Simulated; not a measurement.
# Ir(100) / 1 layer LiF / Ir(100) under bias, part 2 of 2

How does Ir(100) / 1 layer LiF / Ir(100) conduct as the bias rises, and where does the voltage fall?

unnamed code; plane-wave DFT, PBE+D3(BJ), PAW files; relaxation of a short slab with its lowest layers held; PAW set soft_1 (the session's first sound run).

So far. Step 2 (Relaxing the junction's middle): The largest force component on a free atom ends at 0.015 eV/Å, under the tolerance of 0.03, after 7 steps.

**3. The bias sweep**

This step: plane-wave DFT, PBE, PAW files; density and current solved under bias between two reservoirs (Landauer), middle relaxed in a short slab, bulk layers laid on; PAW set soft_1.

System of this step: Ir(100) / 1 layer LiF / Ir(100). The cell holds 27 atoms: 25 Ir, 1 F and 1 Li. Its edges and angles: a = 2.715 Å, b = 2.715 Å, c = 63.261 Å, α = 90.0°, β = 90.0°, γ = 90.0°. It derives from LiF and Ir. Regions: left lead, 13 atoms (13 Ir); barrier, 2 atoms (1 F and 1 Li); right lead, 12 atoms (12 Ir). Vacuum lies along c.

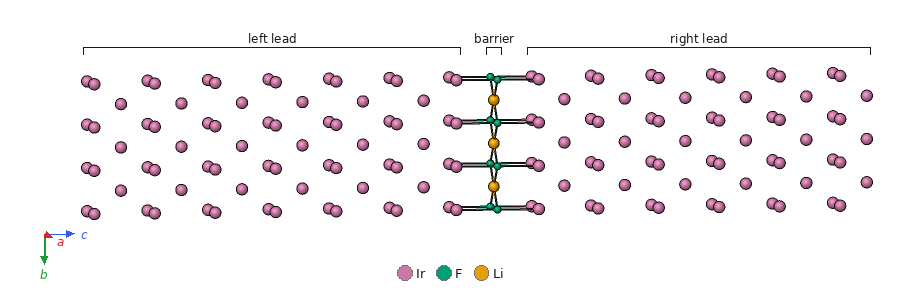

The cell of this step (iridium pink, fluorine teal, lithium orange). 1×3×1 cells are drawn. Some periodic images of atoms are drawn too.

Input file input.yaml:

```yaml
crystal:
  lattice:
    - [2.7148657757, 0.0, 0.0]
    - [0.0, 2.7148657757, 0.0]
    - [0.0, 0.0, 63.2613457177]
  atoms:
    - { symbol: Ir, position: [0.0, 0.0, 0.1106520881] }
    - { symbol: Ir, position: [0.5, 0.5, 0.1409976329] }
    - { symbol: Ir, position: [0.0, 0.0, 0.1713431777] }
    - { symbol: Ir, position: [0.5, 0.5, 0.2016887225] }
    - { symbol: Ir, position: [0.0, 0.0, 0.2320342673] }
    - { symbol: Ir, position: [0.5, 0.5, 0.2623798121] }
    - { symbol: Ir, position: [0.0, 0.0, 0.2927253568] }
    - { symbol: Ir, position: [0.5, 0.5, 0.3230709016] }
    - { symbol: Ir, position: [0.0, 0.0, 0.3534164464] }
    - { symbol: Ir, position: [0.5, 0.5, 0.3837619912] }
    - { symbol: Ir, position: [0.0, 0.0, 0.414107536] }
    - { symbol: Ir, position: [0.5, 0.5, 0.4447337603] }
    - { symbol: Ir, position: [0.0, 0.0, 0.4739690566] }
    - { symbol: F, position: [0.0, 0.0, 0.515220333] }
    - { symbol: Li, position: [0.5, 0.5, 0.5151087993] }
    - { symbol: Ir, position: [0.0, 0.0, 0.5567198389] }
    - { symbol: Ir, position: [0.5, 0.5, 0.585892464] }
    - { symbol: Ir, position: [0.0, 0.0, 0.6162380088] }
    - { symbol: Ir, position: [0.5, 0.5, 0.6465835536] }
    - { symbol: Ir, position: [0.0, 0.0, 0.6769290984] }
    - { symbol: Ir, position: [0.5, 0.5, 0.7072746432] }
    - { symbol: Ir, position: [0.0, 0.0, 0.7376201879] }
    - { symbol: Ir, position: [0.5, 0.5, 0.7679657327] }
    - { symbol: Ir, position: [0.0, 0.0, 0.7983112775] }
    - { symbol: Ir, position: [0.5, 0.5, 0.8286568223] }
    - { symbol: Ir, position: [0.0, 0.0, 0.8590023671] }
    - { symbol: Ir, position: [0.5, 0.5, 0.8893479119] }
kpoints:
  mp_grid: { grid: [7, 7, 1] }
hamiltonian:
  xc: pbe
  pseudopotentials: { kind: paw, paw: { folder: soft_1 } }
scf:
  occupations: { method: fermi_dirac, width: 0.1 }
  max_iter: 80
output:
  current_voltage:
    leads: [[4, 6], [21, 23]]
    bias: [0.25, 0.5, 1.0]
    kmesh: [20, 20]
    de: 0.036
    electrode_ends: [12, 15]
  write_potential: true
  write_density: true
  volumetric_format: npy
  elf: true
```

The run is started by

```sh
$ dft run input.yaml --threads 4 --pin off --max-ram 15360MiB --backend cpu --events-out ev --progress --plain --runs-dir out
```

Numbers of over 12 decimals in the logs are rounded to 6 here.

Output:

```text
[...]
Crystal: 27 atoms, lattice volume = 466.268 Å³
Basis set: ecut = 420 eV, 9287 PW (Γ)
Bands: 261, of which v1, the nominal top of the filled ones, is band 218 counted from 1 (217 counted from 0)
Symmetry: 8 space group operations
[...]
k-points: 10 of 49
[...]
SCF iter   1: F=—  HF=-299435.810904 eV  |F-HF|=—  |Δ(HF+E_count)|=         —  Δρ=5.29e-2  dr2=9.48e1  ethr=3.10e-3  ⟨swp⟩=6.9  Hψ=9931  notcnv=0  defer=34
[...]
SCF iter  11: F=-299432.322791 eV  HF=-299432.322791 eV  |F-HF|=6.34e-9  |Δ(HF+E_count)|=   7.57e-9  Δρ=1.29e-6  dr2=1.66e-8  ethr=2.30e-11  ⟨swp⟩=12.2  Hψ=8313  notcnv=0
SCF 1 converged in 11 iterations: F = -299432.322791 eV  dr2 = 1.66e-8
[...]
bias +0 V, iteration  1: dr2 1.02e-1 eV, mean Fermi level 18.5858 eV
bias +0 V, iteration  2: dr2 4.54e-3 eV, mean Fermi level 18.5898 eV
bias +0 V, iteration  3: dr2 2.66e-4 eV, mean Fermi level 18.5881 eV
bias +0 V, iteration  4: dr2 2.84e-5 eV, mean Fermi level 18.5883 eV
bias +0 V, iteration  5: dr2 4.36e-6 eV, mean Fermi level 18.5885 eV
bias +0 V, iteration  6: dr2 1.71e-7 eV, mean Fermi level 18.5885 eV
bias +0 V, iteration  7: dr2 9.05e-9 eV, mean Fermi level 18.5885 eV
bias +0.25 V, iteration  1: dr2 1.04e2 eV, mean Fermi level 18.5844 eV
bias +0.25 V, iteration  2: dr2 1.93e1 eV, mean Fermi level 18.5891 eV
bias +0.25 V, iteration  3: dr2 1.65e-1 eV, mean Fermi level 18.5889 eV
bias +0.25 V, iteration  4: dr2 1.34e-3 eV, mean Fermi level 18.5895 eV
bias +0.25 V, iteration  5: dr2 1.95e-4 eV, mean Fermi level 18.5895 eV
bias +0.25 V, iteration  6: dr2 7.51e-6 eV, mean Fermi level 18.5895 eV
bias +0.25 V, iteration  7: dr2 1.67e-6 eV, mean Fermi level 18.5895 eV
bias +0.25 V, iteration  8: dr2 6.99e-8 eV, mean Fermi level 18.5895 eV
bias +0.5 V, iteration  1: dr2 1.34e-1 eV, mean Fermi level 18.5908 eV
bias +0.5 V, iteration  2: dr2 1.71e-2 eV, mean Fermi level 18.5922 eV
bias +0.5 V, iteration  3: dr2 7.31e-4 eV, mean Fermi level 18.5925 eV
bias +0.5 V, iteration  4: dr2 2.41e-5 eV, mean Fermi level 18.5925 eV
bias +0.5 V, iteration  5: dr2 3.70e-6 eV, mean Fermi level 18.5924 eV
bias +0.5 V, iteration  6: dr2 5.16e-7 eV, mean Fermi level 18.5924 eV
bias +0.5 V, iteration  7: dr2 6.32e-8 eV, mean Fermi level 18.5924 eV
bias +1 V, iteration  1: dr2 1.52e0 eV, mean Fermi level 18.5888 eV
bias +1 V, iteration  2: dr2 3.64e-1 eV, mean Fermi level 18.5913 eV
bias +1 V, iteration  3: dr2 5.54e-3 eV, mean Fermi level 18.5914 eV
bias +1 V, iteration  4: dr2 2.53e-4 eV, mean Fermi level 18.5914 eV
bias +1 V, iteration  5: dr2 1.52e-4 eV, mean Fermi level 18.5908 eV
bias +1 V, iteration  6: dr2 9.17e-6 eV, mean Fermi level 18.5909 eV
bias +1 V, iteration  7: dr2 2.76e-6 eV, mean Fermi level 18.5910 eV
bias +1 V, iteration  8: dr2 1.70e-7 eV, mean Fermi level 18.5909 eV
bias +1 V, iteration  9: dr2 3.44e-8 eV, mean Fermi level 18.5909 eV
transmission: 317 of 3168 steps passed
transmission: 638 of 3168 steps passed
[...]
transmission: 3168 of 3168 steps passed
[...]
SCF converged after 11 iterations
Free energy (F): -299432.322791 eV
[...]
Internal energy: -299431.599103 eV  (E = F + TS)
E sigma→0 (E₀):  -299431.960947 eV
Entropy (-TS):   -0.723688 eV (-26.803 meV/atom)
Fermi energy:    18.587394 eV
[...]
--- Band table (eV; the first three rows and the last of 10) ---
  k-point 0: bands = [... 214 lower, 17.9947, 18.0287, 18.0909, 18.2057, 18.2057, 18.2380, 18.3594, 18.3672, ... 39 higher]
  k-point 1: bands = [... 214 lower, 17.5864, 17.6855, 17.7144, 17.7930, 17.8453, 17.9496, 18.0167, 18.0740, ... 39 higher]
  k-point 2: bands = [... 214 lower, 17.9732, 17.9946, 18.0425, 18.0875, 18.0998, 18.1512, 18.1855, 18.1968, ... 39 higher]
  k-point 9: bands = [... 214 lower, 19.5853, 19.5859, 19.5893, 19.5968, 19.5990, 19.6100, 19.6251, 19.6407, ... 39 higher]
--- Current–voltage curve ---
  leads      : [4, 6] from 7.00 to 26.20 and [21, 23] from 37.06 to 56.26 Å, reservoirs outside 19.22 and 44.05
  electrodes : end at 29.98 and 35.22 Å
  density    : 293 bands, filled at a thermal energy of 1.000e-1 eV; current at 300 K
  bias (V)   current (A)   every other point   every other energy   edges, levels   drop (V)   electrons moved   misfit (meV)   iterations
        +0      0.0000e0            0.0000e0             0.0000e0        0.0000e0     +0.000            0.00e0           27.9   7
     +0.25     7.4080e-6           8.2489e-6            7.4208e-6       7.7544e-9     +0.199           2.27e-3           30.3   8
      +0.5     1.3474e-5           1.4318e-5            1.3504e-5       4.9641e-8     +0.406           4.70e-3           34.2   7
        +1     2.2382e-5           2.2345e-5            2.2371e-5       6.2540e-8     +0.836           1.07e-2           44.6   9
  At 0 V the conductance is 3.3253e-5 S, 4.5116e14 S/m².
```

The job ended after 22 min (4 threads of Arm Neoverse V1, shared host; peak memory 3.6 GiB; 61 min of CPU time).

This run has no spin polarisation although its electron count is odd.

Numbers from this step:

| Property | Result |
| --- | --- |
| free energy | -299432.3228 eV |
| energy at zero smearing | -299431.9609 eV |
| Fermi energy | 18.59 eV |
| conductance at 0 V | 4.51e14 S/m² |
| conductance at 0 V per cell | 0.4292 G₀ |
| current at 0.25 V | 7.41e-6 A |
| voltage drop at 0.25 V | 0.1991 V |
| current at 0.5 V | 1.35e-5 A |
| voltage drop at 0.5 V | 0.4061 V |
| current at 1 V | 2.24e-5 A |
| voltage drop at 1 V | 0.8358 V |
| cell area | 7.370 Å² |
| I/V at the lowest positive bias, per cell | 0.3824 G₀ |

Cell area 7.370 Å². The current through one cell, I by bias:

| bias (V) | current through one cell, I (μA) |
| --- | --- |
| 0.000 | 0 |
| 0.250 | 7.41 |
| 0.500 | 13.5 |
| 1.000 | 22.4 |

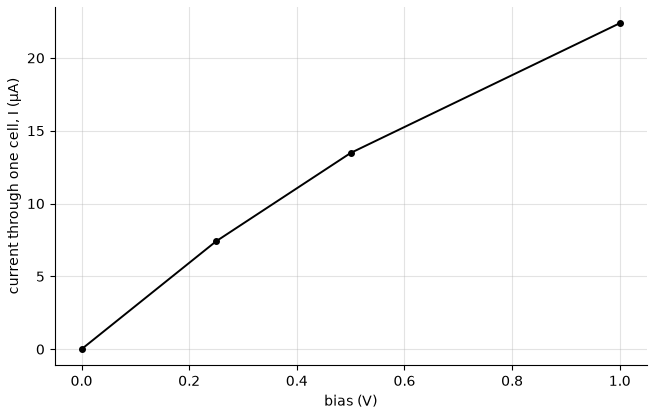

Current through one cell, I against bias.

Curves for up to five of the biases; the window between the two Fermi levels is ±V/2. The transmission per spin, zone mean by energy, zero at the mean Fermi level; read off at these points:

| energy (eV) | 0 V | 0.25 V | 0.5 V | 1 V |
| --- | --- | --- | --- | --- |
| -0.70 | - | - | - | 0.201 |
| -0.60 | - | - | - | 0.218 |
| -0.50 | - | - | 0.301 | 0.231 |
| -0.40 | - | - | 0.363 | 0.235 |
| -0.30 | - | 0.378 | 0.359 | 0.267 |
| -0.25 | 0.409 | 0.392 | 0.351 | 0.299 |
| -0.22 | 0.415 | 0.381 | 0.345 | 0.311 |
| -0.20 | 0.410 | 0.375 | 0.343 | 0.316 |
| -0.10 | 0.427 | 0.387 | 0.357 | 0.355 |
| -0.07 | 0.455 | 0.390 | 0.360 | 0.365 |
| -0.04 | 0.449 | 0.393 | 0.388 | 0.351 |
| 0.00 | 0.434 | 0.390 | 0.362 | 0.343 |
| 0.10 | 0.400 | 0.379 | 0.340 | 0.309 |
| 0.20 | 0.390 | 0.356 | 0.332 | 0.305 |
| 0.30 | - | 0.347 | 0.304 | 0.277 |
| 0.40 | - | - | 0.296 | 0.248 |
| 0.50 | - | - | 0.276 | 0.234 |
| 0.60 | - | - | - | 0.202 |
| 0.70 | - | - | - | 0.183 |

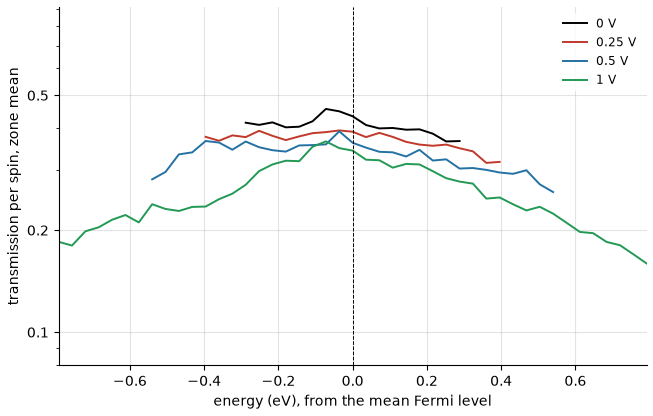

Transmission per spin, zone mean against energy.

Table of open channels of the leads at 0 V, zone mean by energy, zero at the Fermi level:

| energy (eV) | channels left | channels right |
| --- | --- | --- |
| -0.288 | 1.91 | 1.89 |
| -0.252 | 1.93 | 1.93 |
| -0.216 | 1.91 | 1.91 |
| -0.180 | 1.9 | 1.91 |
| -0.144 | 1.83 | 1.81 |
| -0.108 | 1.82 | 1.82 |
| -0.072 | 1.82 | 1.82 |
| -0.036 | 1.82 | 1.82 |
| 0.000 | 1.84 | 1.84 |
| 0.036 | 1.84 | 1.86 |
| 0.072 | 1.92 | 1.91 |
| 0.108 | 1.96 | 1.94 |
| 0.144 | 1.92 | 1.92 |
| 0.180 | 1.94 | 1.96 |
| 0.216 | 2.06 | 2.06 |
| 0.252 | 2.16 | 2.14 |
| 0.288 | 2.19 | 2.23 |

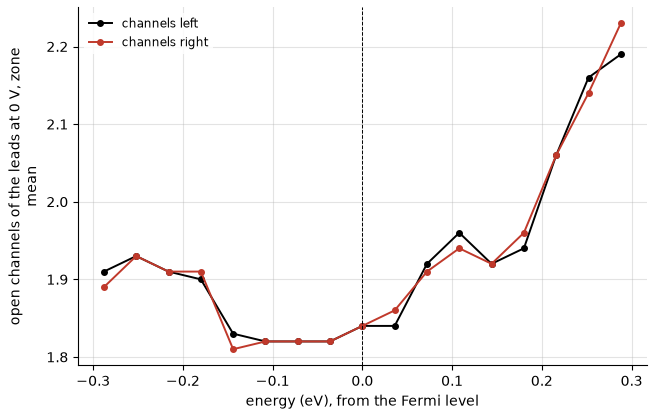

Open channels of the leads at 0 V, zone mean against energy.

The Hartree potential energy less that at 0 V, planar mean by z:

| z (Å) | 0.25 V (eV) | 0.5 V (eV) | 1 V (eV) |
| --- | --- | --- | --- |
| 0 | 4.1e-4 | 5.1e-4 | 0.00317 |
| 5 | 0.113 | 0.230 | 0.455 |
| 10 | 0.124 | 0.252 | 0.499 |
| 15 | 0.114 | 0.233 | 0.468 |
| 20 | 0.0965 | 0.198 | 0.402 |
| 25 | 0.0825 | 0.168 | 0.361 |
| 30 | 0.0712 | 0.143 | 0.323 |
| 35 | -0.0969 | -0.205 | -0.432 |
| 40 | -0.0959 | -0.196 | -0.409 |
| 45 | -0.102 | -0.207 | -0.428 |
| 50 | -0.116 | -0.232 | -0.474 |
| 55 | -0.124 | -0.245 | -0.497 |
| 60 | -0.0753 | -0.152 | -0.299 |

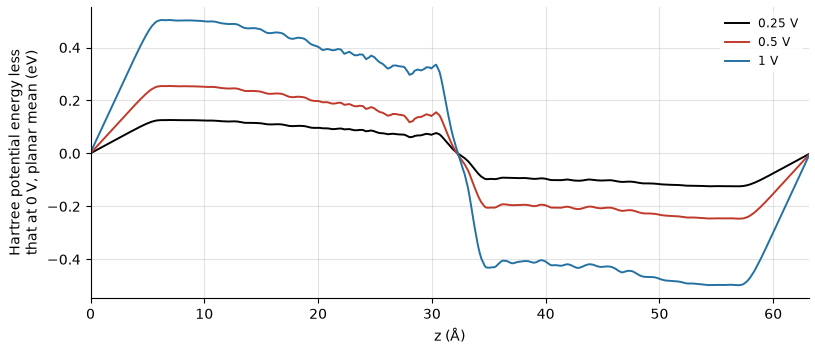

Hartree potential energy less that at 0 V, planar mean, plotted against z.

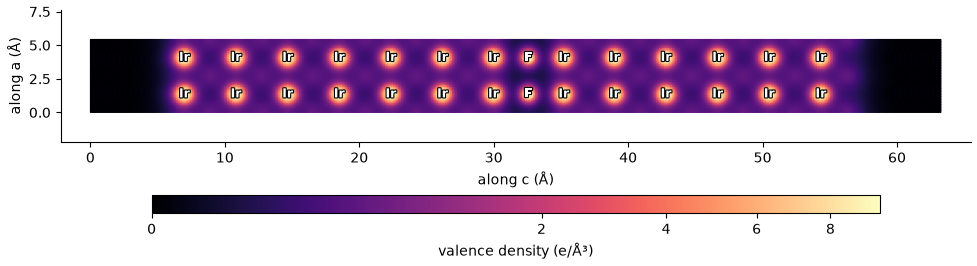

Valence density in the ca plane at fractional y = 0.000, with atoms of Ir and F within 0.2 Å of it. It is the smooth field of the valence electrons, not physical close to the nuclei. The map starts off the cell's origin, so that atoms lie inside it. The colour scale is stretched toward low values.

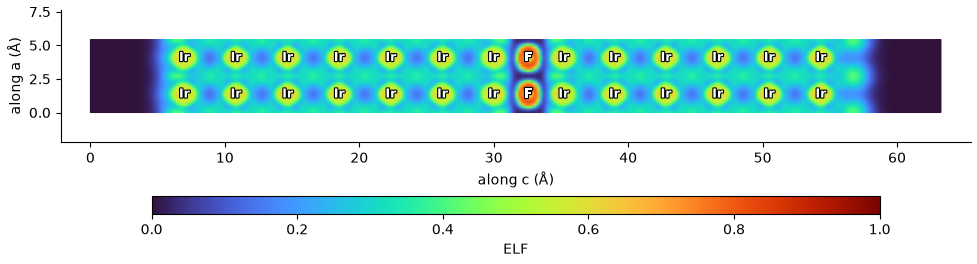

ELF in the ca plane at fractional y = 0.000, with atoms of Ir and F within 0.2 Å of it. It is the smooth field of the valence electrons, not physical close to the nuclei. The map starts off the cell's origin, so that atoms lie inside it.

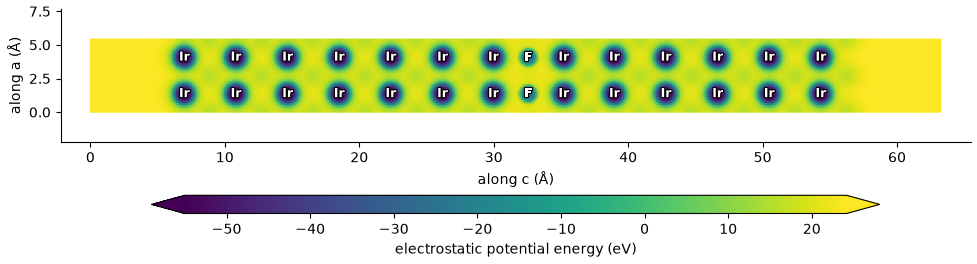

Electrostatic potential energy in the ca plane at fractional y = 0.000, with atoms of Ir and F within 0.2 Å of it. With pseudopotentials it is smooth inside the atoms' cores, unlike the true potential. The map starts off the cell's origin, so that atoms lie inside it.

The biased cycles converged, and the potential of a lead differs from one period to the next by at most 45 meV, within some hundredths of an eV as wanted.

By hand: at 1 V the transmission averages 0.289 per spin between −V/2 and V/2, so I ≈ G0 T V = 7.748×10⁻⁵ S × 0.289 × 1 V = 2.2e-5 A, against 2.2e-5 A from the program's sum.

**4. Slope of the curve**

This step: plane-wave DFT, PBE, PAW files; density and current solved under bias between two reservoirs (Landauer), differences of the sweep; PAW set soft_1.

Table of dI/dV by differences by bias:

| bias (V) | dI/dV by differences (G0 a cell) |
| --- | --- |
| 0.125 | 0.382 |
| 0.375 | 0.313 |
| 0.750 | 0.230 |

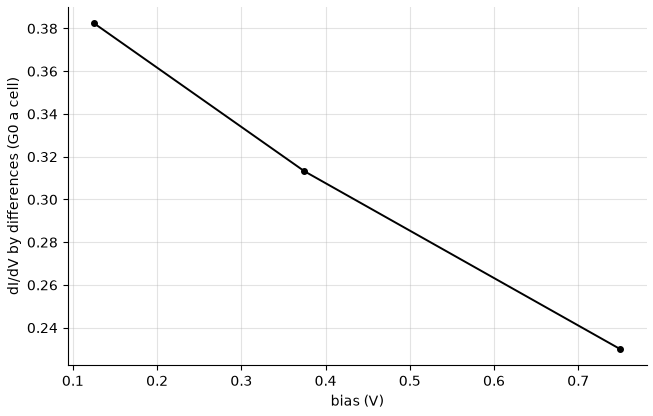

dI/dV by differences against bias.

**5. What came out**

```json
{
  "conductance at 0 V": "4.5e14 S/m²",
  "current density at 0.25 V": "1.01e14 A/m²",
  "current density at 0.5 V": "1.83e14 A/m²",
  "current density at 1 V": "3.04e14 A/m²",
  "voltage drop at 1 V": "0.836 V"
}
```

**Reading.** The junction passes 3.0e14 A/m² at 1 V and has a conductance of 4.5e14 S/m² at 0 V. With 0.43 G0 per surface cell the junction passes 23 % of the leads' 1.8 channels, far from deep tunnelling. 83.6 % of the bias falls between the cuts in the two leads at 1 V, the rest at the reservoirs. I/V changes by a factor of 0.76 from 0.25 to 1 V: the curve is sublinear. On every other k-point the current differs by up to 11 % (at 0.25 V), so the mesh isn't converged. So thin a layer is no tunnel barrier yet. Spin-orbit coupling is left out, which matters for Ir. The LiF is strained by -4.6 % in plane.

[Logs are printed without paths, hosts, clocks, repeated set-up lines and the standing remarks that a program may print on its own settings, such as how far it seeks lower states.]

[Hosts, paths, dates, database ids (printed as entryN), source tags and the programs' standing remarks are cut or masked in the printed files.]
